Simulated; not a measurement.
**C2H8Cl3Si2: geometry relaxation (part 2 of 2)**

Continued. System: C2H8Cl3Si2, multiplicity 2. Method: UKS PBE0-D4/def2-TZVP. The geometry is a transition state displaced along its imaginary mode. The reaction was set up to form H1–Si5 and to break H1–Si2 (atoms counted from 1 in the order of the input); sticks are drawn by distance alone.

Geometry of the input (Å):
```
H  0.7788  -0.1554  0.7457
Si -0.1947  -1.0531  -0.0291
C  0.2013  -0.7944  -1.8467
C  -1.9095  -0.4233  0.4046
Si 1.6330  1.5016  1.3204
Cl 0.0804  2.6389  2.0484
Cl 2.2698  2.3613  -0.4384
Cl 3.1776  1.4998  2.6792
H  -0.1011  -2.5173  0.2998
H  -0.5326  -1.2786  -2.5016
H  0.2064  0.2736  -2.0794
H  1.1855  -1.1974  -2.0942
H  -1.9641  0.6555  0.2384
H  -2.6897  -0.8978  -0.2018
H  -2.1413  -0.6135  1.4546
```

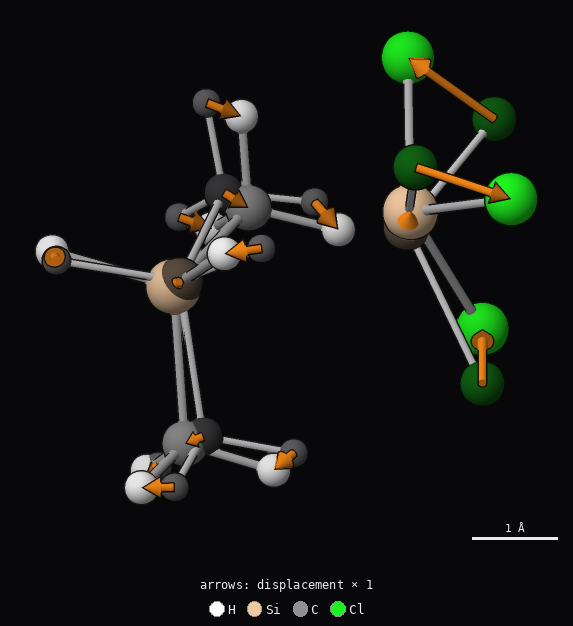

**Figure 1.** Start (faint) and end (solid) with the displacements as orange arrows, at true length (ball-and-stick view, seen at a tilt). The two geometries are laid on each other by the best rigid fit. Cl6 moves most after the best rigid fit: 1.38 Å. By element the largest moves are Cl 1.38 Å, H 0.47 Å, C 0.34 Å, Si 0.34 Å. Distances before and after: H1–Si2 1.534 → 1.506 Å, Si2–H9 1.504 → 1.490 Å, Si5–Cl6 2.058 → 2.048 Å, Si2–C3 1.878 → 1.868 Å. Among the angles that change: H1–Si2–H9 114.8° → 106.1°, H1–Si2–C4 105.5° → 109.1°, H1–Si2–C3 105.9° → 108.5°. Over 43 geometry steps the energy falls by 5.12 kcal/mol. The largest force component goes from 0.92 to 0.0025 eV/Å. The line search rejected the trial steps at points 10, 14, 29, 31, 42 (counted from 0) and went back. (Atoms are counted from 1 in the order of the input.)

```
mean field -55511.98545511 eV, -2040.0278380999 hartree, gradient 2.8e-5 eV, S^2 0.752587; 1 other end points of the search recorded, 0 dependent functions left out
the calculation of the forces begins
reference -55511.98549688 eV, -2040.0278396351 hartree; 50, 49 occupied and 245, 246 virtual orbitals, 2052 factors
Total energy: -55512.41713002 eV, -2040.0437018604 hartree
Atom 0 at     0.871569    -0.604058     0.717345 Å, force    -0.000831    -0.000319    -0.000680 eV/Å
Atom 1 at    -0.260027    -1.120212    -0.132327 Å, force     0.001485    -0.000328     0.001495 eV/Å
Atom 2 at     0.240930    -0.993969    -1.927458 Å, force     0.000213    -0.000457    -0.001707 eV/Å
Atom 3 at    -1.804847    -0.142741     0.247131 Å, force    -0.000350     0.000609     0.000363 eV/Å
Atom 4 at     1.833740     1.521686     1.597869 Å, force    -0.002459     0.002379    -0.002069 eV/Å
Atom 5 at     0.296730     1.572425     2.949723 Å, force     0.001007    -0.000605    -0.000445 eV/Å
Atom 6 at     1.215767     2.434074    -0.134383 Å, force     0.000952    -0.001150     0.002368 eV/Å
Atom 7 at     3.401542     2.602934     2.360349 Å, force    -0.000494    -0.000821    -0.000305 eV/Å
Atom 8 at    -0.446313    -2.548240     0.251840 Å, force    -0.000185    -0.000731     0.000387 eV/Å
Atom 9 at    -0.547040    -1.383763    -2.577038 Å, force     0.000625     0.001003     0.001052 eV/Å
Atom 10 at     0.425746     0.046639    -2.203836 Å, force     0.000477    -0.000800    -0.000687 eV/Å
Atom 11 at     1.151622    -1.564555    -2.122482 Å, force    -0.000218     0.000813     0.000010 eV/Å
Atom 12 at    -1.663325     0.914643     0.012274 Å, force     0.000453     0.000231    -0.000231 eV/Å
Atom 13 at    -2.647199    -0.513345    -0.342762 Å, force    -0.000351     0.000047     0.000670 eV/Å
Atom 14 at    -2.068993    -0.221619     1.303656 Å, force    -0.000325     0.000131    -0.000223 eV/Å
Dipole moment:    -0.142486    -0.172557    -0.211764 e Å
```

Trajectory as extended XYZ (Å, eV, eV/Å), 7 of the 44 frames kept, from step=1 to step=44:
```
15
Properties=species:S:1:pos:R:3:forces:R:3 step=1 energy=-55512.19488
H     0.7788   -0.1554    0.7457    0.2208  -0.1807   0.2212
Si   -0.1947   -1.0531   -0.0291   -0.9183  -0.5184  -0.7802
C     0.2013   -0.7944   -1.8467   -0.0254   0.0139   0.0671
C    -1.9095   -0.4233    0.4046    0.0572  -0.0080  -0.0271
Si    1.6330    1.5016    1.3204    0.2096   0.2174   0.1518
Cl    0.0804    2.6389    2.0484    0.0217   0.0127  -0.0036
Cl    2.2698    2.3613   -0.4384   -0.0047   0.0093   0.0283
Cl    3.1776    1.4998    2.6792    0.0570   0.1305   0.0357
H    -0.1011   -2.5173    0.2998    0.1808   0.2698   0.1256
H    -0.5326   -1.2786   -2.5016    0.0372   0.0171   0.1445
H     0.2064    0.2736   -2.0794    0.0162  -0.0039  -0.0213
H     1.1855   -1.1974   -2.0942    0.0277   0.0155  -0.0035
H    -1.9641    0.6555    0.2384   -0.0221   0.0079   0.0154
H    -2.6897   -0.8978   -0.2018    0.1416  -0.0036   0.0243
H    -2.1413   -0.6135    1.4546    0.0007   0.0206   0.0218
15
Properties=species:S:1:pos:R:3:forces:R:3 step=8 energy=-55512.39518
H     0.7426   -0.3254    0.7393    0.0022  -0.0108   0.0035
Si   -0.2809   -1.0505   -0.1040    0.0048  -0.0144   0.0043
C     0.1385   -0.7865   -1.9052   -0.0086  -0.0030   0.0124
C    -1.9804   -0.4177    0.3441    0.0130  -0.0054  -0.0058
Si    1.9291    1.4860    1.5797   -0.0131  -0.0198  -0.0068
Cl    0.1597    2.3500    2.1503   -0.0365   0.0042  -0.0025
Cl    2.3522    2.0739   -0.3384   -0.0076  -0.0001  -0.0377
Cl    3.4080    2.2103    2.8018    0.0593   0.0310   0.0488
H    -0.1390   -2.4892    0.2654   -0.0268   0.0242  -0.0287
H    -0.5586   -1.3311   -2.5474   -0.0003   0.0004  -0.0010
H     0.0838    0.2733   -2.1650   -0.0021   0.0000   0.0104
H     1.1487   -1.1360   -2.1294   -0.0037  -0.0019   0.0103
H    -2.0694    0.6479    0.1198    0.0101  -0.0010  -0.0023
H    -2.7511   -0.9499   -0.2195   -0.0002   0.0002  -0.0009
H    -2.1834   -0.5553    1.4084    0.0096  -0.0037  -0.0043
15
Properties=species:S:1:pos:R:3:forces:R:3 step=15 energy=-55512.40239 accepted=F
H     0.7709   -0.5392    0.7801   -0.0024  -0.0045  -0.0018
Si   -0.2916   -1.1250   -0.1101    0.0053  -0.0012   0.0070
C     0.1547   -0.7841   -1.8910    0.0040  -0.0027  -0.0119
C    -1.9447   -0.3933    0.3576   -0.0112   0.0003   0.0023
Si    1.9457    1.5457    1.5985    0.0009  -0.0326   0.0081
Cl    0.1123    2.2727    2.1538    0.0124   0.0102  -0.0076
Cl    2.2848    2.0254   -0.3650   -0.0036   0.0157   0.0133
Cl    3.3809    2.4533    2.7491   -0.0086   0.0083  -0.0120
H    -0.2865   -2.5931    0.1498    0.0012   0.0061   0.0004
H    -0.5745   -1.2400   -2.5659    0.0024   0.0019   0.0025
H     0.1754    0.2904   -2.0867   -0.0015  -0.0036   0.0016
H     1.1396   -1.1898   -2.1330   -0.0020   0.0015  -0.0018
H    -1.9517    0.6868    0.1937    0.0013  -0.0035  -0.0014
H    -2.7456   -0.8346   -0.2415    0.0035   0.0022   0.0017
H    -2.1699   -0.5754    1.4107   -0.0017   0.0018  -0.0004
15
Properties=species:S:1:pos:R:3:forces:R:3 step=23 energy=-55512.40385
H     0.8130   -0.5294    0.7412    0.0157   0.0040   0.0116
Si   -0.2728   -1.1176   -0.1202   -0.0215   0.0068  -0.0144
C     0.1772   -0.8620   -1.9150   -0.0016   0.0021   0.0251
C    -1.8978   -0.3133    0.3275    0.0164  -0.0043  -0.0073
Si    1.8991    1.5221    1.6084   -0.0994   0.0860  -0.0964
Cl    0.1041    2.0933    2.4303    0.1036  -0.0380  -0.0272
Cl    1.9716    2.2189   -0.3266   -0.0092  -0.0534   0.1049
Cl    3.4134    2.4200    2.6591    0.0059   0.0041   0.0215
H    -0.3104   -2.5719    0.2003    0.0020  -0.0142   0.0067
H    -0.5672   -1.3225   -2.5689   -0.0095  -0.0050  -0.0081
H     0.2261    0.2033   -2.1503    0.0039   0.0086  -0.0082
H     1.1489   -1.3045   -2.1436    0.0068  -0.0033  -0.0030
H    -1.8669    0.7589    0.1215   -0.0056   0.0080  -0.0013
H    -2.7156   -0.7494   -0.2515   -0.0076  -0.0004  -0.0041
H    -2.1229   -0.4460    1.3877    0.0001  -0.0010   0.0003
15
Properties=species:S:1:pos:R:3:forces:R:3 step=30 energy=-55512.37295 accepted=F
H     0.8152   -0.5600    0.7099    0.1993   0.1045   0.0472
Si   -0.2789   -1.1057   -0.1515    0.2623  -0.2793   0.5101
C     0.2064   -0.9394   -1.9261   -0.2288   0.0341  -0.0274
C    -1.8409   -0.2351    0.2974   -0.2272   0.1041  -0.1600
Si    1.8629    1.5280    1.6030    0.0147  -0.0828   0.0123
Cl    0.1775    1.8284    2.7272    0.0104   0.0223  -0.0054
Cl    1.5789    2.3514   -0.2541   -0.0171   0.0313  -0.0035
Cl    3.4345    2.4904    2.5047   -0.0170   0.0230  -0.0049
H    -0.3718   -2.5260    0.2266   -0.0338  -0.3625   0.0422
H    -0.5577   -1.3637   -2.5796    0.0127  -0.0040  -0.0690
H     0.3083    0.1182   -2.1454    0.1024   0.2183  -0.2431
H     1.1517   -1.4400   -2.1144    0.1510  -0.0459  -0.0806
H    -1.7229    0.8208    0.0646   -0.1425   0.2224  -0.0138
H    -2.6501   -0.6401   -0.3121   -0.1716   0.0760   0.0078
H    -2.1130   -0.3272    1.3496    0.0851  -0.0615  -0.0119
15
Properties=species:S:1:pos:R:3:forces:R:3 step=37 energy=-55512.41564
H     0.8670   -0.6165    0.7226    0.0201   0.0128   0.0147
Si   -0.2600   -1.1293   -0.1315   -0.0579   0.0078  -0.0434
C     0.2336   -0.9777   -1.9282   -0.0097   0.0066   0.0509
C    -1.8104   -0.1626    0.2635    0.0502  -0.0021  -0.0117
Si    1.8355    1.5230    1.6016   -0.0888   0.0402  -0.0361
Cl    0.2435    1.6607    2.8889    0.0625  -0.0092  -0.0501
Cl    1.3130    2.4041   -0.1835    0.0213  -0.0403   0.0873
Cl    3.4044    2.5754    2.3980    0.0050   0.0062   0.0002
H    -0.4383   -2.5623    0.2356    0.0014  -0.0102   0.0050
H    -0.5434   -1.3838   -2.5797   -0.0172  -0.0102  -0.0069
H     0.3863    0.0702   -2.1936    0.0093   0.0222  -0.0145
H     1.1604   -1.5178   -2.1296    0.0189  -0.0152  -0.0046
H    -1.6688    0.8986    0.0439   -0.0097  -0.0099   0.0022
H    -2.6548   -0.5250   -0.3282    0.0059  -0.0023  -0.0012
H    -2.0682   -0.2571    1.3200   -0.0114   0.0037   0.0082
15
Properties=species:S:1:pos:R:3:forces:R:3 step=44 energy=-55512.41709
H     0.8716   -0.6041    0.7173   -0.0008  -0.0003  -0.0007
Si   -0.2600   -1.1202   -0.1323    0.0015  -0.0003   0.0015
C     0.2409   -0.9940   -1.9275    0.0002  -0.0005  -0.0017
C    -1.8048   -0.1427    0.2471   -0.0003   0.0006   0.0004
Si    1.8337    1.5217    1.5979   -0.0025   0.0024  -0.0021
Cl    0.2967    1.5724    2.9497    0.0010  -0.0006  -0.0004
Cl    1.2158    2.4341   -0.1344    0.0010  -0.0011   0.0024
Cl    3.4015    2.6029    2.3603   -0.0005  -0.0008  -0.0003
H    -0.4463   -2.5482    0.2518   -0.0002  -0.0007   0.0004
H    -0.5470   -1.3838   -2.5770    0.0006   0.0010   0.0011
H     0.4257    0.0466   -2.2038    0.0005  -0.0008  -0.0007
H     1.1516   -1.5646   -2.1225   -0.0002   0.0008   0.0000
H    -1.6633    0.9146    0.0123    0.0005   0.0002  -0.0002
H    -2.6472   -0.5133   -0.3428   -0.0004   0.0000   0.0007
H    -2.0690   -0.2216    1.3037   -0.0003   0.0001  -0.0002
```

Results in brief:

- outcome: converged
- total energy: −55512.4171 eV
- mean-field energy: −55511.9855 eV
- dispersion energy: −0.4316 eV
- ⟨S²⟩: 0.753
- SCF solution under orbital rotations: stable
- largest force (length of the vector) at the end: 0.004 eV/Å
- dipole moment: 1.48 D
- hardware: 4 CPU threads and a GPU, shared host
- wall time: 82 s (CPU time 2.5 min)
- peak memory: 1.1 GiB

Hardware used: one NVIDIA H100 GPU, with 4 threads of AMD EPYC 7R13. The machine and GPU were shared, and the program was a development build.
